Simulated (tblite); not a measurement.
**Geometry relaxation, with input and output: C$_{9}$H$_{7}$NSi**

The run: geometry relaxation of C$_{9}$H$_{7}$NSi. Method and program: GFN2-xTB geometry optimisation, gas phase (tblite 0.8.0).

It belongs to a series of runs on one base structure; here: constitutional isomer.

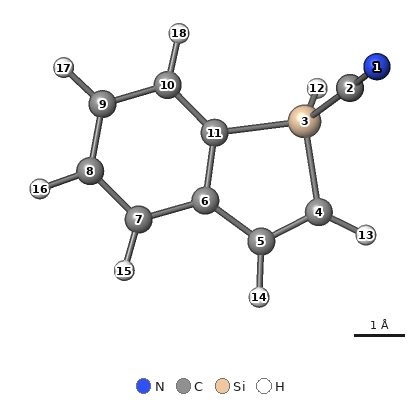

The input geometry (ball-and-stick view, seen on its broad side; atoms are numbered from 1 in the order of the input). Bond lengths as drawn: C–C 1.31 to 1.42 Å, C–H 1.06 to 1.12 Å, C–N 1.13 Å, C–Si 1.82 to 1.86 Å and H–Si 1.44 Å.

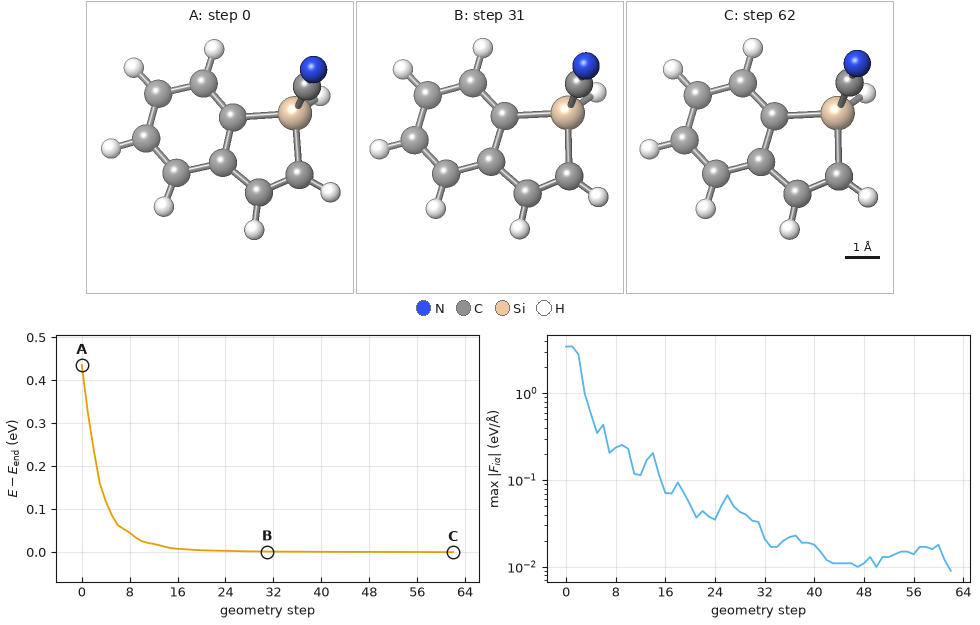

Frames of the relaxation (ball-and-stick view, seen at a tilt) above the curves, on which the letters mark them (steps are counted from 0).

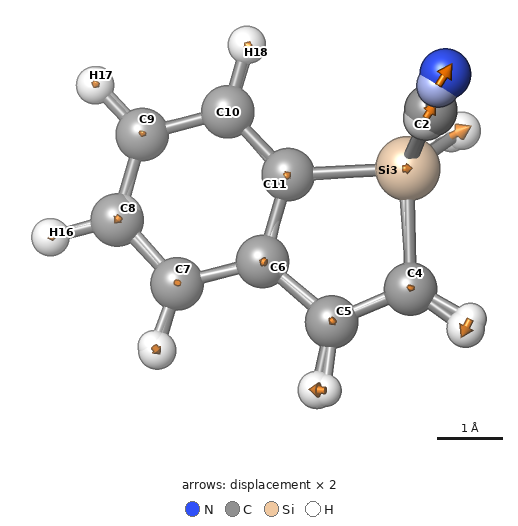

Start (faint) and end (solid) with the displacements as orange arrows, magnified 2 times (ball-and-stick view, seen at a tilt). The two geometries are laid on each other by the best rigid fit. The largest move after the best rigid fit is that of N1, 0.21 Å. By element the largest moves are N 0.21 Å, H 0.20 Å, C 0.14 Å, Si 0.08 Å. Among the contacts that change: C5–C6 1.408 → 1.457 Å, C2–Si3 1.822 → 1.869 Å, Si3–C4 1.839 → 1.883 Å, C5–H14 1.119 → 1.081 Å. Among the angles that change: C6–C11–C10 126.8° → 119.7°, C2–Si3–H12 115.1° → 108.1°, C7–C6–C11 113.7° → 120.2°. Over 62 geometry steps the energy falls by 0.436 eV. The largest force component goes from 3.4 to 0.009 eV/Å. (Atoms are counted from 1 in the order of the input.)

The input and output of the run follow.

The input:
```
{"job": {"kind": "relax", "xc": "GFN2-xTB", "basis": "xTB"}, "charge": 0, "multiplicity": 1}
N     -2.733900     2.635200    -1.548800
C     -2.387200     1.906500    -0.759400
Si    -1.784100     0.746800     0.509600
C     -2.220700    -0.944100    -0.068300
C     -1.101200    -1.585900    -0.315100
C      0.108700    -0.888000    -0.136100
C      1.435300    -1.338300    -0.347100
C      2.500800    -0.493500    -0.093500
C      2.359800     0.791400     0.352300
C      1.064500     1.242600     0.562300
C      0.029900     0.406700     0.312400
H     -2.183800     1.053000     1.856000
H     -3.220700    -1.318600    -0.135100
H     -1.144500    -2.641200    -0.685400
H      1.644700    -2.324800    -0.690200
H      3.495800    -0.902800    -0.265900
H      3.210400     1.427200     0.535100
H      0.917500     2.234100     0.905500
```

The first line tells a small driver script what to run in tblite; the rest is the geometry in Å.

Run as:
```bash
OMP_NUM_THREADS=1 python <driver script> task.json out
```

What the program printed:
```
step      E/eV     max force
  0    -744.86816    3.541
  1    -744.97736    5.141
  2    -745.06564    3.969
  3    -745.14328    1.032
  4    -745.18519    0.698
  5    -745.21706    0.422
  6    -745.24089    0.466
  7    -745.24981    0.251
  8    -745.25843    0.258
  9    -745.26972    0.307
 10    -745.27801    0.238
 11    -745.28219    0.146
 12    -745.28464    0.122
 13    -745.28789    0.194
 14    -745.29175    0.223
 15    -745.29456    0.138
 16    -745.29593    0.088
 17    -745.29683    0.074
 18    -745.29777    0.102
 19    -745.29867    0.087
 20    -745.29933    0.057
 21    -745.29977    0.052
 22    -745.30012    0.048
 23    -745.30045    0.050
 24    -745.30075    0.039
 25    -745.30104    0.062
 26    -745.30136    0.075
 27    -745.30168    0.053
 28    -745.30191    0.046
 29    -745.30206    0.043
 30    -745.30217    0.035
 31    -745.30228    0.033
 32    -745.30239    0.024
 33    -745.30247    0.023
 34    -745.30252    0.019
 35    -745.30258    0.021
 36    -745.30265    0.023
 37    -745.30273    0.025
 38    -745.30282    0.022
 39    -745.30291    0.024
 40    -745.30298    0.021
 41    -745.30304    0.016
 42    -745.30308    0.013
 43    -745.30311    0.012
 44    -745.30313    0.013
 45    -745.30316    0.012
 46    -745.30318    0.012
 47    -745.30320    0.013
 48    -745.30322    0.012
 49    -745.30324    0.014
 50    -745.30327    0.011
 51    -745.30329    0.014
 52    -745.30332    0.014
 53    -745.30336    0.016
 54    -745.30340    0.016
 55    -745.30345    0.015
 56    -745.30349    0.016
 57    -745.30354    0.019
 58    -745.30359    0.021
 59    -745.30365    0.019
 60    -745.30371    0.020
 61    -745.30374    0.015
 62    -745.30377    0.010
```

Trajectory as extended XYZ (Å, eV, eV/Å), 12 of the 63 frames kept, from step=0 to step=62:
```
18
Properties=species:S:1:pos:R:3:forces:R:3 step=0 energy=-744.86816
N    -2.7339    2.6352   -1.5488   -0.7530   1.4800  -1.6410
C    -2.3872    1.9065   -0.7594    0.3900  -0.5770   0.9490
Si   -1.7841    0.7468    0.5096   -0.2400   0.4210   0.8250
C    -2.2207   -0.9441   -0.0683   -1.2850   0.4880   0.3700
C    -1.1012   -1.5859   -0.3151   -0.4470  -2.8600  -1.0880
C     0.1087   -0.8880   -0.1361    3.4470  -0.7220  -0.3680
C     1.4353   -1.3383   -0.3471   -1.0240   0.3250   0.2140
C     2.5008   -0.4935   -0.0935    0.7850  -1.0150  -0.3870
C     2.3598    0.7914    0.3523   -0.2660   0.3750   0.1640
C     1.0645    1.2426    0.5623    1.3330   0.0860  -0.0750
C     0.0299    0.4067    0.3124   -1.7070   0.9860   0.3500
H    -2.1838    1.0530    1.8560   -0.2300   0.2670   0.4470
H    -3.2207   -1.3186   -0.1351   -0.0580  -0.4030  -0.1820
H    -1.1445   -2.6412   -0.6854    0.4490   0.8680   0.3310
H     1.6447   -2.3248   -0.6902   -0.0370  -0.5370  -0.1910
H     3.4958   -0.9028   -0.2659   -0.1260   0.1590   0.0350
H     3.2104    1.4272    0.5351    0.0530  -0.0130   0.0050
H     0.9175    2.2341    0.9055   -0.2820   0.6710   0.2420
18
Properties=species:S:1:pos:R:3:forces:R:3 step=6 energy=-745.24089
N    -2.7560    2.6724   -1.5946   -0.0430   0.1100  -0.1170
C    -2.4024    1.9617   -0.7705   -0.0230   0.0050   0.2350
Si   -1.8348    0.7720    0.5529   -0.0400  -0.0270  -0.0160
C    -2.2363   -0.9586   -0.0519    0.4350  -0.1590  -0.0400
C    -1.1002   -1.6250   -0.3390   -0.2100   0.3710   0.1870
C     0.1608   -0.8918   -0.1386   -0.2190   0.0990   0.0340
C     1.4479   -1.3588   -0.3496    0.1540  -0.0390  -0.0280
C     2.5351   -0.5238   -0.1051   -0.0810   0.0200   0.0210
C     2.3640    0.7769    0.3478    0.0110  -0.1430  -0.0620
C     1.0800    1.2559    0.5613   -0.1790  -0.0740  -0.0110
C    -0.0038    0.4328    0.3208   -0.0020   0.0150   0.0300
H    -2.2210    1.0945    1.9245   -0.1090   0.1450  -0.0730
H    -3.2282   -1.3657   -0.1556    0.1180  -0.1940  -0.0620
H    -1.1026   -2.6484   -0.6884    0.1770   0.0430  -0.0290
H     1.6327   -2.3666   -0.7045   -0.1060   0.0720   0.0350
H     3.5310   -0.9063   -0.2712    0.0420   0.0150  -0.0060
H     3.2164    1.4180    0.5333   -0.0300  -0.1170  -0.0340
H     0.9087    2.2672    0.9169    0.1040  -0.1430  -0.0630
18
Properties=species:S:1:pos:R:3:forces:R:3 step=11 energy=-745.28219
N    -2.7588    2.6846   -1.5992    0.0070   0.0180   0.1090
C    -2.4271    1.9996   -0.7423   -0.0160  -0.0590  -0.0050
Si   -1.8602    0.7781    0.5588    0.0210  -0.0080  -0.0250
C    -2.2204   -0.9677   -0.0422   -0.0630  -0.0100  -0.0180
C    -1.0810   -1.6092   -0.3264    0.0290  -0.0700  -0.0470
C     0.1612   -0.8755   -0.1314    0.0800  -0.0070   0.0340
C     1.4442   -1.3595   -0.3504   -0.0700   0.0100   0.0150
C     2.5373   -0.5395   -0.1098   -0.0020  -0.0190  -0.0280
C     2.3537    0.7547    0.3387    0.0210   0.0260   0.0230
C     1.0724    1.2411    0.5573    0.1050   0.0960   0.0310
C    -0.0216    0.4400    0.3296    0.0230   0.0390   0.0120
H    -2.2635    1.1458    1.9170   -0.0660   0.0550  -0.1030
H    -3.1848   -1.4263   -0.1746   -0.0330  -0.0460   0.0200
H    -1.0447   -2.6244   -0.6918    0.0260  -0.0650  -0.0230
H     1.6011   -2.3681   -0.7025   -0.0550  -0.0570  -0.0190
H     3.5420   -0.9036   -0.2736   -0.0540  -0.0600  -0.0180
H     3.2091    1.3857    0.5235    0.0310   0.0400   0.0040
H     0.9322    2.2507    0.9075    0.0160   0.1180   0.0390
18
Properties=species:S:1:pos:R:3:forces:R:3 step=17 energy=-745.29683
N    -2.7634    2.7054   -1.5679   -0.0300   0.0350   0.0530
C    -2.4391    1.9904   -0.7338    0.0200  -0.0110  -0.0700
Si   -1.8603    0.7653    0.5520   -0.0390   0.0120  -0.0030
C    -2.2177   -0.9856   -0.0473   -0.0460   0.0210   0.0370
C    -1.0703   -1.6133   -0.3281    0.0420  -0.0420  -0.0070
C     0.1624   -0.8656   -0.1205    0.0660  -0.0120  -0.0280
C     1.4370   -1.3616   -0.3480   -0.0370   0.0490   0.0170
C     2.5326   -0.5440   -0.1136    0.0430  -0.0050   0.0170
C     2.3607    0.7535    0.3394   -0.0150   0.0130  -0.0040
C     1.0845    1.2567    0.5644    0.0410  -0.0440  -0.0110
C    -0.0132    0.4534    0.3393   -0.0550  -0.0300   0.0090
H    -2.3067    1.1857    1.8787   -0.0360  -0.0110  -0.0200
H    -3.1761   -1.4613   -0.1742   -0.0040   0.0250   0.0120
H    -1.0129   -2.6286   -0.6978    0.0040   0.0150   0.0140
H     1.5691   -2.3749   -0.7036    0.0250   0.0390   0.0130
H     3.5304   -0.9241   -0.2831   -0.0150   0.0110  -0.0050
H     3.2206    1.3820    0.5196    0.0190  -0.0180  -0.0120
H     0.9536    2.2727    0.9127    0.0190  -0.0470  -0.0120
18
Properties=species:S:1:pos:R:3:forces:R:3 step=23 energy=-745.30045
N    -2.7782    2.7294   -1.5463   -0.0240   0.0340  -0.0260
C    -2.4357    1.9822   -0.7491   -0.0080   0.0270   0.0150
Si   -1.8654    0.7643    0.5458    0.0280  -0.0200  -0.0070
C    -2.2171   -0.9912   -0.0414    0.0300  -0.0150  -0.0160
C    -1.0677   -1.6164   -0.3267   -0.0090   0.0210   0.0280
C     0.1628   -0.8636   -0.1188   -0.0220  -0.0110  -0.0040
C     1.4369   -1.3560   -0.3457    0.0310  -0.0380  -0.0070
C     2.5370   -0.5454   -0.1126   -0.0080   0.0110  -0.0010
C     2.3660    0.7518    0.3386   -0.0010  -0.0070  -0.0030
C     1.0893    1.2514    0.5652   -0.0280   0.0040   0.0050
C    -0.0151    0.4539    0.3443    0.0270  -0.0220  -0.0080
H    -2.3349    1.1937    1.8610   -0.0240  -0.0060  -0.0070
H    -3.1767   -1.4645   -0.1684    0.0050   0.0040   0.0120
H    -1.0037   -2.6314   -0.6961   -0.0160   0.0190   0.0180
H     1.5708   -2.3678   -0.7015    0.0100  -0.0140  -0.0080
H     3.5312   -0.9292   -0.2873    0.0180   0.0030  -0.0010
H     3.2281    1.3783    0.5147   -0.0040   0.0050   0.0010
H     0.9637    2.2671    0.9126   -0.0020   0.0040   0.0080
18
Properties=species:S:1:pos:R:3:forces:R:3 step=28 energy=-745.30191
N    -2.7922    2.7471   -1.5389    0.0030  -0.0130   0.0180
C    -2.4381    1.9932   -0.7525   -0.0010   0.0180   0.0150
Si   -1.8616    0.7674    0.5371   -0.0200   0.0190  -0.0140
C    -2.2147   -0.9899   -0.0406   -0.0010   0.0090  -0.0030
C    -1.0662   -1.6177   -0.3198    0.0080  -0.0190  -0.0220
C     0.1669   -0.8694   -0.1176    0.0130   0.0060  -0.0020
C     1.4420   -1.3622   -0.3464   -0.0070   0.0140   0.0030
C     2.5396   -0.5468   -0.1152    0.0070  -0.0030   0.0130
C     2.3664    0.7494    0.3380    0.0050   0.0090  -0.0020
C     1.0899    1.2488    0.5665    0.0120  -0.0030  -0.0050
C    -0.0113    0.4487    0.3437   -0.0170   0.0120   0.0040
H    -2.3557    1.1910    1.8467    0.0090  -0.0030  -0.0160
H    -3.1745   -1.4642   -0.1608    0.0040   0.0040  -0.0020
H    -1.0067   -2.6317   -0.6882   -0.0050  -0.0430   0.0150
H     1.5798   -2.3730   -0.7043   -0.0060  -0.0030   0.0050
H     3.5365   -0.9265   -0.2880   -0.0090   0.0030  -0.0090
H     3.2268    1.3782    0.5127    0.0100   0.0000   0.0040
H     0.9642    2.2640    0.9162   -0.0060  -0.0090  -0.0010
18
Properties=species:S:1:pos:R:3:forces:R:3 step=34 energy=-745.30252
N    -2.7996    2.7563   -1.5334    0.0020   0.0060   0.0130
C    -2.4397    2.0034   -0.7488   -0.0030  -0.0010  -0.0080
Si   -1.8616    0.7689    0.5303    0.0000   0.0010  -0.0020
C    -2.2116   -0.9901   -0.0445   -0.0170   0.0050  -0.0080
C    -1.0647   -1.6221   -0.3209    0.0050  -0.0030   0.0130
C     0.1677   -0.8708   -0.1186    0.0160  -0.0050  -0.0060
C     1.4434   -1.3623   -0.3456    0.0000   0.0030   0.0020
C     2.5414   -0.5471   -0.1142    0.0020   0.0030  -0.0080
C     2.3682    0.7495    0.3380   -0.0060   0.0030   0.0050
C     1.0907    1.2472    0.5659    0.0050  -0.0010   0.0000
C    -0.0111    0.4479    0.3423    0.0000  -0.0030  -0.0110
H    -2.3626    1.1898    1.8374    0.0100  -0.0040   0.0040
H    -3.1723   -1.4631   -0.1588   -0.0090  -0.0070  -0.0110
H    -1.0085   -2.6417   -0.6775    0.0110   0.0080   0.0130
H     1.5811   -2.3734   -0.7027   -0.0010  -0.0020   0.0040
H     3.5381   -0.9255   -0.2911   -0.0100  -0.0020   0.0020
H     3.2291    1.3782    0.5131   -0.0060  -0.0030   0.0020
H     0.9630    2.2613    0.9173    0.0010   0.0020  -0.0030
18
Properties=species:S:1:pos:R:3:forces:R:3 step=39 energy=-745.30291
N    -2.8046    2.7680   -1.5249   -0.0030   0.0160  -0.0020
C    -2.4418    2.0090   -0.7477   -0.0020  -0.0030  -0.0010
Si   -1.8615    0.7690    0.5241   -0.0050  -0.0100  -0.0050
C    -2.2131   -0.9901   -0.0518    0.0170  -0.0110   0.0100
C    -1.0641   -1.6245   -0.3164   -0.0030   0.0080  -0.0040
C     0.1686   -0.8717   -0.1200   -0.0190   0.0050   0.0130
C     1.4445   -1.3623   -0.3454   -0.0030  -0.0120  -0.0050
C     2.5420   -0.5461   -0.1165   -0.0090  -0.0080   0.0110
C     2.3685    0.7491    0.3391    0.0010  -0.0020  -0.0160
C     1.0908    1.2465    0.5647   -0.0110   0.0080  -0.0090
C    -0.0109    0.4481    0.3363   -0.0030   0.0050   0.0120
H    -2.3602    1.1869    1.8336    0.0110  -0.0080  -0.0020
H    -3.1736   -1.4654   -0.1645    0.0140   0.0060  -0.0080
H    -1.0041   -2.6475   -0.6619   -0.0030   0.0010   0.0010
H     1.5819   -2.3745   -0.6991    0.0060  -0.0080  -0.0030
H     3.5376   -0.9261   -0.2932    0.0090   0.0020   0.0000
H     3.2291    1.3775    0.5156    0.0010   0.0030   0.0070
H     0.9620    2.2603    0.9164    0.0020   0.0060  -0.0010
18
Properties=species:S:1:pos:R:3:forces:R:3 step=45 energy=-745.30316
N    -2.8078    2.7790   -1.5187    0.0020  -0.0010   0.0080
C    -2.4446    2.0133   -0.7482   -0.0010   0.0010   0.0020
Si   -1.8624    0.7683    0.5189   -0.0020   0.0090  -0.0030
C    -2.2121   -0.9914   -0.0538   -0.0010   0.0030  -0.0030
C    -1.0627   -1.6262   -0.3140   -0.0020  -0.0030   0.0040
C     0.1687   -0.8725   -0.1183    0.0010   0.0000   0.0040
C     1.4442   -1.3640   -0.3445    0.0050  -0.0010   0.0030
C     2.5413   -0.5471   -0.1163    0.0030   0.0050   0.0030
C     2.3673    0.7489    0.3372    0.0010   0.0030   0.0050
C     1.0898    1.2478    0.5614   -0.0030  -0.0030   0.0030
C    -0.0114    0.4485    0.3347   -0.0050   0.0030  -0.0030
H    -2.3548    1.1824    1.8319    0.0010  -0.0030   0.0000
H    -3.1718   -1.4661   -0.1709   -0.0030  -0.0030   0.0010
H    -1.0023   -2.6511   -0.6527    0.0000  -0.0050  -0.0110
H     1.5828   -2.3764   -0.6972   -0.0030  -0.0050   0.0000
H     3.5377   -0.9253   -0.2935    0.0010  -0.0020   0.0040
H     3.2276    1.3764    0.5180    0.0050   0.0030  -0.0060
H     0.9618    2.2616    0.9142    0.0000  -0.0010  -0.0110
18
Properties=species:S:1:pos:R:3:forces:R:3 step=51 energy=-745.30329
N    -2.8094    2.7879   -1.5122    0.0010  -0.0030   0.0060
C    -2.4468    2.0170   -0.7466    0.0010   0.0030   0.0030
Si   -1.8632    0.7681    0.5157    0.0040  -0.0020   0.0040
C    -2.2117   -0.9922   -0.0563   -0.0070  -0.0010   0.0010
C    -1.0623   -1.6286   -0.3121    0.0040   0.0040  -0.0130
C     0.1688   -0.8743   -0.1155    0.0100   0.0010  -0.0080
C     1.4448   -1.3653   -0.3413   -0.0010   0.0020   0.0040
C     2.5417   -0.5474   -0.1139    0.0020  -0.0050   0.0020
C     2.3671    0.7492    0.3377   -0.0020  -0.0020  -0.0040
C     1.0889    1.2478    0.5595    0.0080   0.0030  -0.0100
C    -0.0122    0.4482    0.3331    0.0060  -0.0030   0.0040
H    -2.3513    1.1783    1.8314   -0.0040   0.0010   0.0010
H    -3.1710   -1.4674   -0.1742   -0.0070  -0.0010  -0.0020
H    -1.0020   -2.6531   -0.6532    0.0010   0.0040   0.0040
H     1.5822   -2.3780   -0.6944    0.0060   0.0030   0.0080
H     3.5385   -0.9251   -0.2909   -0.0060  -0.0020   0.0040
H     3.2279    1.3776    0.5156   -0.0100  -0.0020  -0.0020
H     0.9610    2.2636    0.9060   -0.0050   0.0000  -0.0020
18
Properties=species:S:1:pos:R:3:forces:R:3 step=56 energy=-745.30349
N    -2.8117    2.8006   -1.4990   -0.0020   0.0010   0.0010
C    -2.4484    2.0233   -0.7403    0.0050  -0.0040   0.0050
Si   -1.8630    0.7661    0.5128   -0.0020  -0.0010   0.0060
C    -2.2126   -0.9937   -0.0610    0.0100   0.0040  -0.0020
C    -1.0619   -1.6291   -0.3146   -0.0030  -0.0040   0.0050
C     0.1698   -0.8760   -0.1147   -0.0100  -0.0020  -0.0030
C     1.4462   -1.3679   -0.3353    0.0000  -0.0030  -0.0030
C     2.5426   -0.5496   -0.1083   -0.0030   0.0050  -0.0060
C     2.3670    0.7494    0.3359   -0.0040   0.0060  -0.0090
C     1.0886    1.2489    0.5525   -0.0130   0.0010   0.0020
C    -0.0117    0.4469    0.3312   -0.0070   0.0020  -0.0140
H    -2.3484    1.1722    1.8308   -0.0060   0.0000   0.0030
H    -3.1722   -1.4695   -0.1799    0.0130   0.0080  -0.0020
H    -1.0005   -2.6542   -0.6533    0.0000  -0.0040  -0.0040
H     1.5849   -2.3811   -0.6859    0.0040  -0.0060   0.0060
H     3.5393   -0.9269   -0.2843    0.0050  -0.0080   0.0100
H     3.2261    1.3802    0.5104    0.0060   0.0000   0.0000
H     0.9573    2.2668    0.8912    0.0070   0.0040   0.0050
18
Properties=species:S:1:pos:R:3:forces:R:3 step=62 energy=-745.30377
N    -2.8146    2.8166   -1.4794    0.0010   0.0000   0.0000
C    -2.4493    2.0313   -0.7301   -0.0050  -0.0030   0.0010
Si   -1.8636    0.7637    0.5119    0.0040   0.0070  -0.0030
C    -2.2109   -0.9943   -0.0675   -0.0020  -0.0030   0.0040
C    -1.0607   -1.6319   -0.3169    0.0010   0.0020   0.0010
C     0.1703   -0.8788   -0.1158    0.0020   0.0070  -0.0010
C     1.4476   -1.3718   -0.3287    0.0040   0.0020  -0.0020
C     2.5426   -0.5512   -0.1034    0.0020   0.0030   0.0010
C     2.3651    0.7515    0.3292    0.0030   0.0000   0.0010
C     1.0859    1.2513    0.5416    0.0030   0.0010  -0.0070
C    -0.0129    0.4465    0.3231    0.0020   0.0050   0.0040
H    -2.3476    1.1636    1.8328   -0.0010  -0.0050  -0.0010
H    -3.1700   -1.4689   -0.1888   -0.0090  -0.0030  -0.0030
H    -0.9992   -2.6569   -0.6558   -0.0020  -0.0030  -0.0020
H     1.5901   -2.3876   -0.6702   -0.0070  -0.0040   0.0040
H     3.5401   -0.9318   -0.2693    0.0020   0.0030   0.0030
H     3.2239    1.3834    0.5023    0.0010   0.0000  -0.0040
H     0.9544    2.2717    0.8733    0.0010  -0.0080   0.0040
```

Results in brief:

| quantity | value |
| --- | --- |
| outcome | converged |
| total energy | −745.3038 eV |
| hardware | 1 CPU thread, shared host |
| peak memory | 0.18 GiB |

The GFN2-xTB geometry optimisation behind this (18 atoms in its input) needed 0.5 s of wall time on one thread of Arm Neoverse V2. The machine was shared with other jobs, which can slow a run.
